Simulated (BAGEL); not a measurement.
# UHF/aug-cc-pVDZ (density fitting with qzvpp-jkfit) run of CH5Si (SMILES C[SiH2])

What is the vertical ionisation energy of CH5Si at UHF/aug-cc-pVDZ (density fitting with qzvpp-jkfit)? 

The calculation is run with BAGEL 1.2.2.

## Step 1: The system as given

CH5Si: 7 atoms, total charge 0, spin state doublet. SMILES: `C[SiH2]`. The coordinates come from a PBE0-D4/def2-TZVP relaxation.

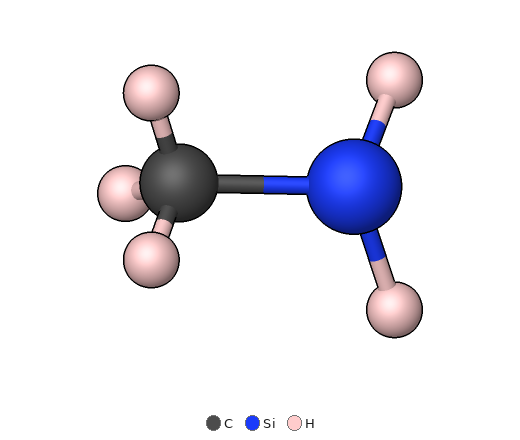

The structure, seen from a chosen angle (carbon dark grey, silicon blue, hydrogen pink).

## Step 2: The energy at UHF/aug-cc-pVDZ (density fitting with qzvpp-jkfit)

File job.json:

```json
{ "bagel": [

{
  "title": "molecule",
  "basis": "aug-cc-pvdz.json",
  "df_basis": "qzvpp-jkfit",
  "angstrom": true,
  "geometry": [
    { "atom": "C", "xyz": [      -0.122600,      -0.803200,       0.095200 ] },
    { "atom": "Si", "xyz": [       0.176200,       1.034800,       0.314000 ] },
    { "atom": "H", "xyz": [      -0.204800,      -1.054900,      -0.966600 ] },
    { "atom": "H", "xyz": [       0.699200,      -1.383300,       0.519500 ] },
    { "atom": "H", "xyz": [      -1.047100,      -1.107700,       0.589500 ] },
    { "atom": "H", "xyz": [      -0.951500,       1.846400,      -0.225700 ] },
    { "atom": "H", "xyz": [       1.450600,       1.468000,      -0.326000 ] }
  ]
},

{ "title": "uhf", "nopen": 1 },

{ "title": "print", "file": "orbitals.molden", "orbitals": true }

]}
```

The basis set aug-cc-pVDZ is read from a file made from the Basis Set Exchange's data (not shown).

Launch:

```sh
$ BAGEL_NUM_THREADS=1 BAGEL job.json > job.out
```

The program printed:

```text
* using 1 threads per process

  ===============================================================
  ===============================================================

  *** Geometry ***

  { "atom" : "C", "xyz" : [     -0.231680,     -1.517828,      0.179902 ] },
  { "atom" : "Si", "xyz" : [      0.332970,      1.955489,      0.593374 ] },
  { "atom" : "H", "xyz" : [     -0.387016,     -1.993472,     -1.826609 ] },
  { "atom" : "H", "xyz" : [      1.321297,     -2.614058,      0.981713 ] },
  { "atom" : "H", "xyz" : [     -1.978732,     -2.093250,      1.113994 ] },
  { "atom" : "H", "xyz" : [     -1.798074,      3.489190,     -0.426511 ] },
  { "atom" : "H", "xyz" : [      2.741237,      2.774118,     -0.616051 ] },

  Number of auxiliary basis functions:      293

  Since a DF basis is specified, we compute 2- and 3-index integrals:
    o Being stored without compression. Storage requirement is 0.021 GB

  Number of basis functions:       95
  Number of electrons      :       25

    * METHOD: MOLECULE                             0.09

  *** Open-shell HF ***

  === Nuclear Repulsion ===
    55.6830771174

      * DIIS with orbital gradients will be used.

  === UHF iteration (aug-cc-pvdz.json) ===
      0       -329.48893016          0.03843105           0.05
      1       -329.63500400          0.02097043           0.05
      2       -329.66557187          0.00858643           0.05
      3       -329.67350408          0.00161786           0.05
      4       -329.67409575          0.00033911           0.05
      5       -329.67413788          0.00012158           0.05
      6       -329.67414671          0.00003455           0.05
      7       -329.67414784          0.00001385           0.05
      8       -329.67414815          0.00000504           0.05
      9       -329.67414820          0.00000173           0.05
     10       -329.67414821          0.00000069           0.05
     11       -329.67414821          0.00000021           0.05
     12       -329.67414821          0.00000008           0.05
     13       -329.67414821          0.00000003           0.05
     14       -329.67414821          0.00000001           0.05
     15       -329.67414821          0.00000001           0.05
    * SCF iteration converged.

    * S^2 (UHF) is 0.7541

    * Permanent dipole moment:
           (    0.053277,     0.326071,     0.049053) a.u.

    * METHOD: UHF                                  0.95

    * METHOD: PRINT                                0.01

  ===============================================================
```

Run time: 1.2 s. Hardware: 1 thread of Arm Neoverse V2, shared host.

## Step 3: The singlet cation, same level

File calc.json:

```json
{ "bagel": [

{
  "title": "molecule",
  "basis": "aug-cc-pvdz.json",
  "df_basis": "qzvpp-jkfit",
  "angstrom": true,
  "geometry": [
    { "atom": "C", "xyz": [   -0.122600,   -0.803200,    0.095200 ] },
    { "atom": "Si", "xyz": [    0.176200,    1.034800,    0.314000 ] },
    { "atom": "H", "xyz": [   -0.204800,   -1.054900,   -0.966600 ] },
    { "atom": "H", "xyz": [    0.699200,   -1.383300,    0.519500 ] },
    { "atom": "H", "xyz": [   -1.047100,   -1.107700,    0.589500 ] },
    { "atom": "H", "xyz": [   -0.951500,    1.846400,   -0.225700 ] },
    { "atom": "H", "xyz": [    1.450600,    1.468000,   -0.326000 ] }
  ]
},
{ "title": "hf", "charge": 1 },
{ "title": "print", "file": "orbitals.molden", "orbitals": true }

]}
```

The basis set aug-cc-pVDZ is read from a file made from the Basis Set Exchange's data (not shown).

Launch:

```sh
$ BAGEL_NUM_THREADS=1 BAGEL calc.json > calc.out
```

The program printed:

```text
* using 1 threads per process

  ===============================================================
  ===============================================================

  *** Geometry ***

  { "atom" : "C", "xyz" : [     -0.231680,     -1.517828,      0.179902 ] },
  { "atom" : "Si", "xyz" : [      0.332970,      1.955489,      0.593374 ] },
  { "atom" : "H", "xyz" : [     -0.387016,     -1.993472,     -1.826609 ] },
  { "atom" : "H", "xyz" : [      1.321297,     -2.614058,      0.981713 ] },
  { "atom" : "H", "xyz" : [     -1.978732,     -2.093250,      1.113994 ] },
  { "atom" : "H", "xyz" : [     -1.798074,      3.489190,     -0.426511 ] },
  { "atom" : "H", "xyz" : [      2.741237,      2.774118,     -0.616051 ] },

  Number of auxiliary basis functions:      293

  Since a DF basis is specified, we compute 2- and 3-index integrals:
    o Being stored without compression. Storage requirement is 0.021 GB

  Number of basis functions:       95
  Number of electrons      :       25

    * METHOD: MOLECULE                             0.09

  *** RHF ***

  === Nuclear Repulsion ===
    55.6830771174

      * DIIS with orbital gradients will be used.

  === RHF iteration (aug-cc-pvdz.json) ===
      0       -329.19490546          0.02063653           0.02
      1       -329.35145522          0.01059392           0.03
      2       -329.38513768          0.00166126           0.03
      3       -329.38681267          0.00040881           0.03
      4       -329.38691866          0.00012895           0.03
      5       -329.38693521          0.00004984           0.03
      6       -329.38693775          0.00001796           0.03
      7       -329.38693812          0.00000401           0.03
      8       -329.38693813          0.00000120           0.03
      9       -329.38693814          0.00000024           0.03
     10       -329.38693814          0.00000005           0.03
     11       -329.38693814          0.00000002           0.03
     12       -329.38693814          0.00000001           0.03
    * SCF iteration converged.

    * Permanent dipole moment:
           (   -0.114217,    -0.589239,    -0.508663) a.u.

    * METHOD: HF                                   0.42

    * METHOD: PRINT                                0.01

  ===============================================================
```

Run time: 0.7 s. Hardware: 1 thread of Arm Neoverse V2, shared host.

## Step 4: What came out

Level: UHF/aug-cc-pVDZ (density fitting with qzvpp-jkfit).

```
                                          quantity          value
                       doublet CH5Si: total energy  -329.67415 Eh
                      doublet CH5Si: dipole moment         0.85 D
                               doublet CH5Si: ⟨S²⟩          0.754
                      singlet cation: total energy  -329.38694 Eh
                       singlet cation: HOMO energy      -18.90 eV
                       singlet cation: LUMO energy       -6.95 eV
                     singlet cation: HOMO–LUMO gap       11.94 eV
vertical ionisation energy (to the singlet cation)       7.815 eV
```

**Reading.** Removing an electron at fixed nuclei costs 7.82 eV (180 kcal/mol).
